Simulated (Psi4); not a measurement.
# Run report: CH4Ga, property calculation

System: CH4Ga, multiplicity 2, SMILES [CH3][GaH].
Method: TPSS/6-31G, UKS (Psi4 1.11).

The geometry comes from this level: PBE0-D4/def2-TZVP.

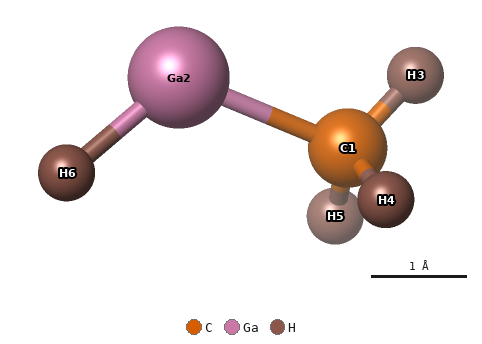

**Figure 1.** The input geometry (ball-and-stick view, seen at a tilt; atoms are numbered from 1 in the order of the input). Sticks mark near contacts. Bond lengths as drawn: C–Ga 1.99 Å, C–H 1.09 Å and Ga–H 1.60 Å.

Input (ch4ga.inp):
```
memory 1600 MB

molecule system {
  0 2
  C     -0.05536898    -0.79047244    -0.97887813
  Ga     1.29578520     0.70411195     2.19605073
  H      1.08602560    -2.34911855    -1.68733646
  H     -1.97740942    -1.46567158    -0.62115298
  H     -0.16194953     0.68918312    -2.41941636
  H     -0.10752542     3.09083605     3.42342785
  units au
  symmetry c1
}

set reference uks
set puream true
set scf_type pk
set dft_radial_points 99
set dft_spherical_points 590
set maxiter 150

E, wfn = energy('tpss/6-31G', return_wfn=True)
oeprop(wfn, 'DIPOLE', 'QUADRUPOLE', 'MULLIKEN_CHARGES', 'LOWDIN_CHARGES', title='TPSS')
```

Run on 1 thread of Intel Xeon @ 2.90GHz (Ice Lake), 16 GiB of memory available, shared host.

Command:
```bash
psi4 -n 1 ch4ga.inp ch4ga.out
```

What the program printed:
```
Psi4 1.11 release

   => Loading Basis Set <=

    Name: 6-31G
    Role: ORBITAL
    Keyword: BASIS

         ---------------------------------------------------------
                                   SCF
                              UKS Reference
                        1 Threads,   1525 MiB Core
         ---------------------------------------------------------

  ==> Geometry <==

    Molecular point group: c1
    Full point group: C1

    Geometry (in Bohr), charge = 0, multiplicity = 2:

       Center              X                  Y                   Z               Mass
    ------------   -----------------  -----------------  -----------------  -----------------
         C           -1.085048675343    -1.249653739543    -2.606796237161    12.000000000000
         GA           0.266105504657     0.244930650457     0.568132622839    68.925573500000
         H            0.056345904657    -2.808299849543    -3.315254567161     1.007825032230
         H           -3.007089115343    -1.924852879543    -2.249071087161     1.007825032230
         H           -1.191629225343     0.230001820457    -4.047334467161     1.007825032230
         H           -1.137205115343     2.631654750457     1.795509742839     1.007825032230

  Running in c1 symmetry.

  Rotational constants: A =      3.32114  B =      0.30148  C =      0.29146 [cm^-1]
  Rotational constants: A =  99565.14471  B =   9038.24458  C =   8737.76387 [MHz]
  Nuclear repulsion =   89.871001885514261

  Charge       = 0
  Multiplicity = 2
  Electrons    = 41
  Nalpha       = 21
  Nbeta        = 20

  ==> Algorithm <==

  SCF Algorithm Type is PK.
  DIIS enabled.
  MOM disabled.
  Fractional occupation disabled.
  Guess Type is SAD.
  Energy threshold   = 1.00e-06
  Density threshold  = 1.00e-06
  Integral threshold = 1.00e-12

  ==> Primary Basis <==

  Basis Set: 6-31G
    Blend: 6-31G
    Number of shells: 24
    Number of basis functions: 44
    Number of Cartesian functions: 46
    Spherical Harmonics?: true
    Max angular momentum: 2

  ==> DFT Potential <==

   => LibXC <=

    Version 7.1.2

   => Composite Functional: TPSS <=

    TPSS Meta-GGA XC Functional

    Deriv               =              1
    GGA                 =           TRUE
    Meta                =           TRUE

    Exchange Hybrid     =          FALSE
    MP2 Hybrid          =          FALSE

   => Exchange Functionals <=

    1.0000   XC_MGGA_X_TPSS

   => Correlation Functionals <=

    1.0000   XC_MGGA_C_TPSS

   => LibXC Density Thresholds  <==

    XC_MGGA_C_TPSS:  1.00E-15
    XC_MGGA_X_TPSS:  1.00E-15

   => Molecular Quadrature <=

    Radial Scheme          =       TREUTLER
    Pruning Scheme         =           NONE
    Nuclear Scheme         =       TREUTLER

    Blocking Scheme        =         OCTREE
    BS radius alpha        =              1
    Pruning alpha          =              1
    Radial Points          =             99
    Spherical Points       =            590
    Total Points           =         335681
    Total Blocks           =           2482
    Max Points             =            256
    Max Functions          =             44
    Weights Tolerance      =       1.00E-15

  ==> Integral Setup <==

  Using in-core PK algorithm.
   Calculation information:
      Number of atoms:                   6
      Number of AO shells:              24
      Number of primitives:             72
      Number of atomic orbitals:        46
      Number of basis functions:        44

      Integral cutoff                 1.00e-12
      Number of threads:                 1

  Performing in-core PK
  Using 981090 doubles for integral storage.
  We computed 43993 shell quartets total.
  Whereas there are 45150 unique shell quartets.

  ==> DiskJK: Disk-Based J/K Matrices <==

    J tasked:                  Yes
    K tasked:                   No
    wK tasked:                  No
    Memory [MiB]:              306
    Schwarz Cutoff:          1E-12

  Cached 100.0% of DFT collocation blocks in 0.818 [GiB].

  Minimum eigenvalue in the overlap matrix is 1.8400259422E-02.
  Reciprocal condition number of the overlap matrix is 3.8957392503E-03.
    Using symmetric orthogonalization.

  ==> Pre-Iterations <==

  SCF Guess: Superposition of Atomic Densities via on-the-fly atomic UHF (no occupation information).

   -------------------------
    Irrep   Nso     Nmo
   -------------------------
     A         44      44
   -------------------------
    Total      44      44
   -------------------------

  ==> Iterations <==

                        Total Energy        Delta E     RMS |[F,P]|

   @UKS iter SAD: -1961.53918490953993   -1.96154e+03   0.00000e+00
   @UKS iter   1: -1963.01855758612396   -1.47937e+00   6.79066e-02 ADIIS/DIIS
   @UKS iter   2: -1916.46997937821834    4.65486e+01   1.47448e-01 ADIIS
   @UKS iter   3: -1963.65303489453004   -4.71831e+01   6.02389e-02 ADIIS/DIIS
   @UKS iter   4: -1964.89916386461937   -1.24613e+00   6.41519e-03 ADIIS/DIIS
   @UKS iter   5: -1964.90872818613479   -9.56432e-03   6.80317e-03 ADIIS/DIIS
   @UKS iter   6: -1964.95168548118431   -4.29573e-02   5.18392e-04 ADIIS/DIIS
   @UKS iter   7: -1964.95190392023073   -2.18439e-04   8.48978e-05 DIIS
   @UKS iter   8: -1964.95191574628211   -1.18261e-05   2.39173e-05 DIIS
   @UKS iter   9: -1964.95191688502109   -1.13874e-06   4.57314e-06 DIIS
   @UKS iter  10: -1964.95191693221909   -4.71980e-08   7.34902e-07 DIIS
  Energy and wave function converged.

  ==> Post-Iterations <==

   Electrons on quadrature grid:
      Nalpha   =   20.9999998227 ; deviation = -1.773e-07
      Nbeta    =   19.9999999041 ; deviation = -9.592e-08
      Ntotal   =   40.9999997268 ; deviation = -2.732e-07

   @Spin Contamination Metric:   9.910809339E-04
   @S^2 Expected:                7.500000000E-01
   @S^2 Observed:                7.509910809E-01
   @S   Expected:                5.000000000E-01
   @S   Observed:                5.000000000E-01

    Orbital Energies [Eh]
    ---------------------

    Alpha Occupied:

       1A   -371.476997     2A    -45.391370     3A    -40.164516
       4A    -40.162159     5A    -40.161510     6A     -9.981992
       7A     -5.265436     8A     -3.571159     9A     -3.563486
      10A     -3.561172    11A     -0.666981    12A     -0.654528
      13A     -0.652555    14A     -0.650775    15A     -0.648118
      16A     -0.622592    17A     -0.380871    18A     -0.362986
      19A     -0.360485    20A     -0.259945    21A     -0.155291

    Alpha Virtual:

      22A     -0.079293    23A      0.018828    24A      0.066855
      25A      0.074289    26A      0.109061    27A      0.116193
      28A      0.176221    29A      0.177622    30A      0.185382
      31A      0.249047    32A      0.565723    33A      0.595612
      34A      0.609404    35A      0.903693    36A      0.920753
      37A      0.979839    38A      0.999595    39A      1.110478
      40A      2.375578    41A      2.394130    42A      2.414881
      43A      2.447959    44A      2.522342

    Beta Occupied:

       1A   -371.476255     2A    -45.391147     3A    -40.164352
       4A    -40.161267     5A    -40.161047     6A     -9.979813
       7A     -5.264171     8A     -3.569760     9A     -3.561235
      10A     -3.560508    11A     -0.663705    12A     -0.651822
      13A     -0.650003    14A     -0.648454    15A     -0.644576
      16A     -0.618619    17A     -0.367593    18A     -0.360976
      19A     -0.352341    20A     -0.244957

    Beta Virtual:

      21A     -0.105286    22A     -0.060363    23A      0.027212
      24A      0.075975    25A      0.090481    26A      0.117453
      27A      0.130366    28A      0.186114    29A      0.188997
      30A      0.198671    31A      0.263279    32A      0.568253
      33A      0.602579    34A      0.615469    35A      0.914044
      36A      0.925822    37A      0.985257    38A      1.016806
      39A      1.116957    40A      2.386015    41A      2.405085
      42A      2.421672    43A      2.457046    44A      2.529538

    Final Occupation by Irrep:
              A
    DOCC [    20 ]
    SOCC [     1 ]
    NA   [    21 ]
    NB   [    20 ]

  @UKS Final Energy: -1964.95191693221909

   => Energetics <=

    Nuclear Repulsion Energy =             89.8710018855142607
    One-Electron Energy =               -2916.8206571424811955
    Two-Electron Energy =                 943.9938766520676836
    DFT Exchange-Correlation Energy =     -81.9961383273196702
    Empirical Dispersion Energy =           0.0000000000000000
    VV10 Nonlocal Energy =                  0.0000000000000000
    Total Energy =                      -1964.9519169322190919

  UHF NO Occupations:
  HONO-2 :   19  A 1.9999274
  HONO-1 :   20  A 1.9996779
  HONO-0 :   21  A 1.0000000
  LUNO+0 :   22  A 0.0003221
  LUNO+1 :   23  A 0.0000726
  LUNO+2 :   24  A 0.0000484
  LUNO+3 :   25  A 0.0000331

Computation Completed

Properties will be evaluated at   0.000000,   0.000000,   0.000000 [a0]

Properties computed using the SCF density matrix

 Multipole Moments:

 ------------------------------------------------------------------------------------
     Multipole            Electronic (a.u.)      Nuclear  (a.u.)        Total (a.u.)
 ------------------------------------------------------------------------------------

 L = 1.  Multiply by 2.5417464519 to convert [e a0] to [Debye]
 Dipole X            :          3.4467799           -3.5405990           -0.0938191
 Dipole Y            :          1.6178467           -1.7765684           -0.1587217
 Dipole Z            :          5.5635623           -5.8448165           -0.2812542
 Magnitude           :                                                    0.3363012

 ------------------------------------------------------------------------------------

	total time  =         31 seconds =       0.52 minutes

Properties will be evaluated at   0.000000,   0.000000,   0.000000 [a0]

Properties computed using the TPSS density matrix

 Multipole Moments:

 ------------------------------------------------------------------------------------
     Multipole            Electronic (a.u.)      Nuclear  (a.u.)        Total (a.u.)
 ------------------------------------------------------------------------------------

 L = 1.  Multiply by 2.5417464519 to convert [e a0] to [Debye]
 Dipole X            :          3.4467799           -3.5405990           -0.0938191
 Dipole Y            :          1.6178467           -1.7765684           -0.1587217
 Dipole Z            :          5.5635623           -5.8448165           -0.2812542
 Magnitude           :                                                    0.3363012

 L = 2.  Multiply by 1.3450342976 to convert [e a0^2] to [Debye ang]
 Quadrupole XX       :        -39.5329120           21.0181356          -18.5147764
 Quadrupole XY       :        -11.2089792           12.5192698            1.3102907
 Quadrupole XZ       :        -31.6738018           31.0150999           -0.6587019
 Quadrupole YY       :        -48.6438427           29.7996428          -18.8441999
 Quadrupole YZ       :        -42.5547543           41.2929292           -1.2618252
 Quadrupole ZZ       :       -105.1282855           86.4323398          -18.6959456
 Traceless XX        :         24.9021014          -24.7319038            0.1701976
 Traceless YY        :         15.7911707          -15.9503966           -0.1592259
 Traceless ZZ        :        -40.6932721           40.6823005           -0.0109717

 ------------------------------------------------------------------------------------
  Mulliken Charges: (a.u.)
   Center  Symbol    Alpha    Beta     Spin     Total
       1     C     3.40339  3.30581  0.09758 -0.70920
       2    GA    15.74249 14.94493  0.79756  0.31258
       3     H     0.40939  0.41517 -0.00578  0.17545
       4     H     0.41625  0.41273  0.00351  0.17102
       5     H     0.41676  0.41176  0.00500  0.17149
       6     H     0.61173  0.50960  0.10213 -0.12133

   Total alpha = 21.00000, Total beta = 20.00000, Total charge = -0.00000

  Lowdin Charges: (a.u.)
   Center  Symbol    Alpha    Beta     Spin     Total
       1     C     3.35624  3.25893  0.09731 -0.61517
       2    GA    15.74916 14.94084  0.80831  0.31000
       3     H     0.43263  0.43406 -0.00143  0.13331
       4     H     0.43329  0.42833  0.00496  0.13839
       5     H     0.43426  0.42773  0.00654  0.13801
       6     H     0.59442  0.51012  0.08430 -0.10454

  Total alpha = 21.00000, Total beta = 20.00000, Total charge = -0.00000

    Psi4 run time: 0:00:30.92
```

Summary:

| quantity | value |
| --- | --- |
| outcome | converged |
| total energy | −1964.951917 hartree |
| basis functions | 44 |
| ⟨S²⟩ | 0.751 |
| dipole moment | 0.85 D |
| wall time | 33 s |
| peak memory | 1.1 GiB |
